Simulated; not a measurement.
**Single-point calculation of AcClO**

System: AcClO (6 atoms in the cell).
Method: DFT, PBE, paw_fr, spin-orbit coupling, Ueff = 5 eV on Ac f.

The structure was built on a prototype by a generator; it need not be a known phase. Figures and captions count atoms from 1; the log counts them from 0 in places.

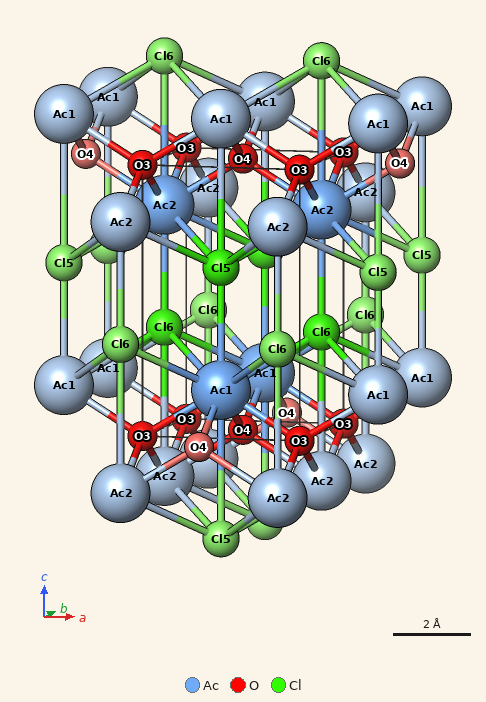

Figure 1. The input geometry (ball-and-stick view of the cell of the calculation, seen slightly off an axis; neighbours outside the cell are drawn fainter; atoms are numbered from 1 in the order of the input).

Input
```yaml
crystal:
  lattice:
    - [4.244214177621, -3.587050584599e-34, -1.713824003896e-33]
    - [-3.587050584599e-34, 4.244214177621, 7.97122352133e-34]
    - [-3.021500908015e-33, 1.405340283071e-33, 7.099333089493]
  atoms:
    - { symbol: Ac, position: [0.5, 2.309007163978e-35, 0.1789298435704] }
    - { symbol: Ac, position: [6.599911834655e-34, 0.5, 0.8210701564296] }
    - { symbol: O, position: [4.983607182743e-34, 2.309007163978e-35, 2.881319731875e-34] }
    - { symbol: O, position: [0.5, 0.5, -4.583917755256e-35] }
    - { symbol: Cl, position: [0.5, -4.618014327956e-35, 0.6302849976137] }
    - { symbol: Cl, position: [-8.812718719565e-34, 0.5, 0.3697150023863] }
basis:
  ecutwfc: 600
  ecutrho_ratio: 5
kpoints:
  mp_grid: { grid: [5, 5, 3] }
hamiltonian:
  xc: pbe
  pseudopotentials: { kind: paw_fr }
  hubbard: { sites: [{ species: Ac, l: f, u_eff: 5.0 }], double_counting: fll }
scf:
  occupations: { method: gaussian, width: 0.05 }
output:
  forces: true
  stress: true
magnetization:
  noncollinear: true
  spin_orbit: true
```

Machine: 8 threads of Arm Neoverse V1, 24 GiB of memory available, shared host.

Command:
```bash
dft run input.yaml --threads 8 --pin off --max-ram 12288MiB --backend cpu --events-out ev --progress --plain --runs-dir out
```

What the program printed
```
Ac: projections on atomic orbitals take those of the free atom [Xe 4f14] 5d10 5f0 6s2 6p6 6d1 7s2, of charge +0.00 (hamiltonian.pseudopotentials.projection_atoms); the dataset's partial waves leave at most 3.5e-5 of an orbital's norm unspanned inside its sphere
O: projections on atomic orbitals take those of the free atom [He] 2s2 2p4, of charge +0.00 (hamiltonian.pseudopotentials.projection_atoms); the dataset's partial waves leave at most 1.5e-11 of an orbital's norm unspanned inside its sphere
Cl: projections on atomic orbitals take those of the free atom [Ne] 3s2 3p5, of charge +0.00 (hamiltonian.pseudopotentials.projection_atoms); the dataset's partial waves leave at most 1.4e-11 of an orbital's norm unspanned inside its sphere
Engine: dft, aarch64-unknown-linux-gnu
Pseudopotentials: kind: paw_fr
Pseudopotential: Ac, paw, valence charge 21, recommended cutoff 590 eV (normal), Ac.paw
Pseudopotential: O, paw_fr, valence charge 6, recommended cutoff 420 eV (normal), O.paw#standard-fr
Pseudopotential: Cl, paw_fr, valence charge 7, recommended cutoff 420 eV (normal), Cl.paw#standard-fr
Functional definition: PBE
  parameter kappa = 0.804
  parameter beta = 0.06672455060314922
  exchange = pbe_x(kappa = kappa, mu = beta*pi^2/3)
  correlation = pbe_c(beta = beta)
non-collinear run that drives no moment, with spin-orbit: no starting moment large enough to seed its density (crystal.atoms[].spin), no starting occupations that ask for one, no magnetisation constraint and no magnetic field, so the semilocal B_xc is pinned to zero
Crystal: 6 atoms, lattice volume = 127.883 Å³
Basis set: ecut = 600 eV, 4273 PW (Γ), exchange–correlation on 80×80×128 points (8 copies of the dense FFT grid, shifted against one another)
Bands: 82, of which v1, the nominal top of the filled ones, is band 68 counted from 1 (67 counted from 0)
Symmetry: 16 space group operations + 16 with time reversal
Magnetic group: BNS 129.412 (UNI 1072), of the structure as read, at distance tolerance 5.0e-5 Å
k-points: 12 of 75
Projection manifold: j_resolved (fully-relativistic pseudo-atomic orbitals)
Non-local potential: Ac, projectors of the file, resolved by j, some branches' replaced by their own, l = 0: 3, l = 1: 6, l = 2: 6, l = 3: 6
Non-local potential: O, projectors of the file, l = 0: 2, l = 1: 4, l = 2: 2
Non-local potential: Cl, projectors of the file, l = 0: 2, l = 1: 4, l = 2: 4
PAW form: soft (Blöchl's): semilocal exchange-correlation on the pseudo side does not see the compensation charge
PAW one-centre angular grid: Ac, 590 points (default); XC on 96 Gauss nodes
PAW one-centre angular grid: O, 110 points (default); XC on 64 Gauss nodes
PAW one-centre angular grid: Cl, 110 points (default); XC on 64 Gauss nodes
Initial density: superposition of atomic densities (chi_scale 0.1, normalization cell, long waves kept (reshape's long-wave potential 0.04 eV rms))
Initial wavefunctions: pseudopotential atomic-orbital guess
Functional: x = pbe(κ = 0.804, μ = 0.2195149727645171), c = pbe(β = 0.06672455060314922)
SCF iter   1: F=—  HF=-35389.611285 eV  |F-HF|=—  |Δ(HF+E_count)|=         —  Δρ=5.65e-2  dr2=1.19e1  dr2_m=0.00e0 (ungated)  ethr=3.10e-3  |M|=0.00e0 ∫|m|=0.00e0 μB  |m|>n=0.0e0 m-floor=0.0e0 τ_xc=0.0e0  β_m=0.30  ⟨swp⟩=11.2  Hψ=5583  notcnv=0  defer=1
preconditioner: auto → Resta (q_TF=auto, 2.456 Å⁻¹)  ε∞=3.7  [insulator: Δε(μ)=3.081 eV  Ē_g=13.321 eV  σ=0.050 eV  W_gap=1.00  n_scr=36 (ndim 8)  ℏωp=21.8 eV  f_vac=0.000  D(μ)=0.00/eV (n_scr^D=0)  ε∞_Penn≈3.7]
spin=Noncollinear: Resta preconditioning applied to the charge; magnetization (m_x, m_y, m_z) channels mix plain (no charge-response kernel on spin).
SCF iter   2: F=—  HF=-35387.421492 eV  |F-HF|=—  |Δ(HF+E_count)|=    2.19e0  Δρ=3.54e-2  dr2=4.45e0  dr2_m=0.00e0 (ungated)  ethr=3.10e-3  |M|=0.00e0 ∫|m|=0.00e0 μB  |m|>n=0.0e0 m-floor=0.0e0 τ_xc=0.0e0  β_m=0.52  ⟨swp⟩=4.0  Hψ=1640  notcnv=0  defer=86
SCF iter   3: F=—  HF=-35385.973010 eV  |F-HF|=—  |Δ(HF+E_count)|=    1.45e0  Δρ=1.18e-2  dr2=4.40e-1  dr2_m=0.00e0 (ungated)  ethr=3.10e-3  |M|=0.00e0 ∫|m|=0.00e0 μB  |m|>n=0.0e0 m-floor=0.0e0 τ_xc=0.0e0  β_m=0.65  ⟨swp⟩=4.2  Hψ=2035  notcnv=0  defer=88
SCF iter   4: F=—  HF=-35385.849837 eV  |F-HF|=—  |Δ(HF+E_count)|=   1.23e-1  Δρ=7.93e-3  dr2=6.60e-2  dr2_m=0.00e0 (ungated)  ethr=6.48e-4  |M|=0.00e0 ∫|m|=0.00e0 μB  |m|>n=0.0e0 m-floor=0.0e0 τ_xc=0.0e0  β_m=0.62  ⟨swp⟩=4.8  Hψ=1782  notcnv=0  defer=88
SCF iter   5: F=—  HF=-35385.844372 eV  |F-HF|=—  |Δ(HF+E_count)|=   5.47e-3  Δρ=2.56e-3  dr2=7.49e-3  dr2_m=0.00e0 (ungated)  ethr=9.70e-5  |M|=0.00e0 ∫|m|=0.00e0 μB  |m|>n=0.0e0 m-floor=0.0e0 τ_xc=0.0e0  β_m=0.71  ⟨swp⟩=2.8  Hψ=1625  notcnv=0  defer=88
SCF iter   6: F=—  HF=-35385.846647 eV  |F-HF|=—  |Δ(HF+E_count)|=   2.28e-3  Δρ=5.53e-4  dr2=3.15e-4  dr2_m=0.00e0 (ungated)  ethr=1.10e-5  |M|=0.00e0 ∫|m|=0.00e0 μB  |m|>n=0.0e0 m-floor=0.0e0 τ_xc=0.0e0  β_m=0.85  ⟨swp⟩=2.2  Hψ=1410  notcnv=0  defer=88
SCF iter   7: F=—  HF=-35385.847174 eV  |F-HF|=—  |Δ(HF+E_count)|=   5.27e-4  Δρ=1.10e-4  dr2=1.71e-5  dr2_m=0.00e0 (ungated)  ethr=4.63e-7  |M|=0.00e0 ∫|m|=0.00e0 μB  |m|>n=0.0e0 m-floor=0.0e0 τ_xc=0.0e0  β_m=0.92  ⟨swp⟩=2.0  Hψ=1300  notcnv=0  defer=88
SCF iter   8: F=—  HF=-35385.847255 eV  |F-HF|=—  |Δ(HF+E_count)|=   8.13e-5  Δρ=2.37e-5  dr2=8.29e-7  dr2_m=0.00e0 (ungated)  ethr=2.51e-8  |M|=0.00e0 ∫|m|=0.00e0 μB  |m|>n=0.0e0 m-floor=0.0e0 τ_xc=0.0e0  β_m=0.96  ⟨swp⟩=2.2  Hψ=1570  notcnv=0  defer=88
SCF iter   9: F=-35385.847257 eV  HF=-35385.847257 eV  |F-HF|=3.61e-8  |Δ(HF+E_count)|=   1.69e-6  Δρ=5.37e-6  dr2=2.56e-8  dr2_m=0.00e0 (ungated)  ethr=1.47e-10  |M|=0.00e0 ∫|m|=0.00e0 μB  |m|>n=0.0e0 m-floor=0.0e0 τ_xc=0.0e0  ⟨swp⟩=5.0  Hψ=3971  notcnv=0
SCF 1 converged in 9 iterations: F = -35385.847257 eV  dr2 = 2.56e-8
  greatest PAW one-centre occupation: 0.993 electrons in one spin orbital (limit 2), on the Ac atom at site 1 (counted from 0), in its partial waves of l = 2
```

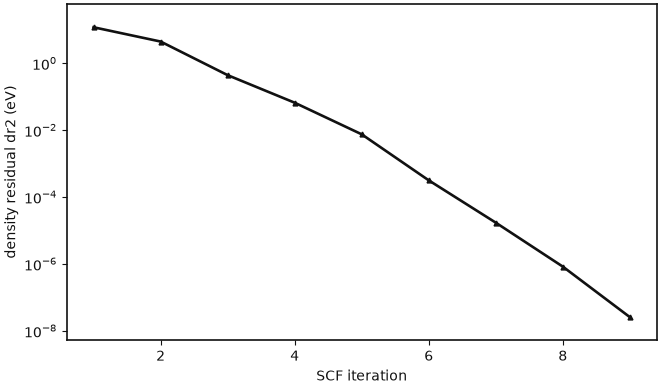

Figure 2. Convergence of the self-consistent field: density residual dr2 against the SCF iteration. The residual falls at every step.

```
SCF converged after 9 iterations
Magnetization: |M| = 0.0000 μB,  M = (+0.0000, +0.0000, +0.0000) μB
Absolute magnetization: 0.0000 μB (∫|m|)
  site 0: m = (+0.0000, +0.0000, +0.0000) μB, |m| = 0.0000 μB  (R = 1.02 Å)
  site 1: m = (+0.0000, +0.0000, +0.0000) μB, |m| = 0.0000 μB  (R = 1.02 Å)
  site 2: m = (+0.0000, +0.0000, +0.0000) μB, |m| = 0.0000 μB  (R = 1.02 Å)
  site 3: m = (+0.0000, +0.0000, +0.0000) μB, |m| = 0.0000 μB  (R = 1.02 Å)
  site 4: m = (+0.0000, +0.0000, +0.0000) μB, |m| = 0.0000 μB  (R = 1.32 Å)
  site 5: m = (+0.0000, +0.0000, +0.0000) μB, |m| = 0.0000 μB  (R = 1.32 Å)
Free energy (F): -35385.847257 eV
Harris-Foulkes:  -35385.847257 eV  (|F-HF|=3.61e-8)
Internal energy: -35385.847257 eV  (E = F + TS)
E sigma→0 (E₀):  -35385.847257 eV
Fermi energy:    11.686095 eV
--- Per-component energies (eV) ---
  E_band       = -1219.416443
  E_kinetic    = 1476.467735
  E_local      = -8470.229229  (includes V_loc(G=0)·N_el)
  E_nonlocal   = 1419.604294
  E_hartree    = 3093.192626
  E_xc         = -1605.992386
  E_vxc        = -887.292737  (∫ρ·V_xc dr)
  E_hubbard    = 1.972027  (on-site DFT+U / exact-exchange correction)
  E_vhub       = 1.910688  (the Hubbard potential's part of the band-sum identity)
  E_paw        = -24940.663334  (= ΣΔE_a)
  E_vpaw       = -946.264335  (= ΣTr[D̂ρ^β])
  E_aug_tail   = 0.001669  (compensation charges beyond the density's cutoff)
  E_ewald      = -6360.200658
  E_smearing   = -0.000000  (= −TS)
  E_closure    = -0.000000  (closes the sum)
  Σ components = -35385.847257   (vs F -35385.847257, Δ=0.00e0)
--- Hubbard shell moments (per corrected site; Tr N, ν in electrons; μ in μ_B) ---
  shell 0: Tr N=0.4067  μ_S=(+0.0000, -0.0000, -0.0000)  μ_L=(+0.0000, +0.0000, +0.0000)  μ=(+0.0000, +0.0000, -0.0000)  ν=0.0041 (axis n/a)
  shell 1: Tr N=0.4067  μ_S=(-0.0000, +0.0000, +0.0000)  μ_L=(+0.0000, -0.0000, +0.0000)  μ=(+0.0000, -0.0000, +0.0000)  ν=0.0041 (axis n/a)
--- Forces (eV/Å), atoms counted from 1 ---
  atom   1  Ac    -0.00000000     0.00000000     0.32150151
  atom   2  Ac     0.00000000    -0.00000000    -0.32150151
  atom   3  O      0.00000000     0.00000000    -0.00000000
  atom   4  O     -0.00000000    -0.00000000     0.00000000
  atom   5  Cl     0.00000000    -0.00000000    -0.06978245
  atom   6  Cl    -0.00000000     0.00000000     0.06978245
  max |Σ_I F_I| component: 6.94e-17 eV/Å
--- Stress (GPa, compression-positive) ---
        5.187404       0.000000      -0.000000
        0.000000       5.187404       0.000000
       -0.000000       0.000000       4.679611
  P = ⅓ Tr σ = 5.0181 GPa (50.181 kbar)
Occupation matrices written to [file]
```

Key numbers

```tsv
quantity	value
outcome	converged
space group (tolerance 0.01 Å)	P4/nmm (129)
electrons treated	68
free energy	−35385.8473 eV
Fermi energy	11.686 eV
net moment of the cell	0.00 μB
integrated absolute moment	0.00 μB
pressure	5.02 GPa
largest force (length of the vector)	0.322 eV/Å
wall time	17 s (CPU time 1.9 min)
peak memory	3.6 GiB
```

Settings chosen away from the usual ones: hamiltonian.pseudopotentials = {"kind": "paw_fr"}, magnetization = {"noncollinear": true, "spin_orbit": true}, kpoints.mp_grid.grid = [5, 5, 3], hamiltonian.hubbard = {"sites": [{"species": "Ac", "l": "f", "u_eff": 5.0}], "double_counting": "fll"}. These settings are looser than, or depart from, a standard set-up, so the numbers are not reference values for this system.
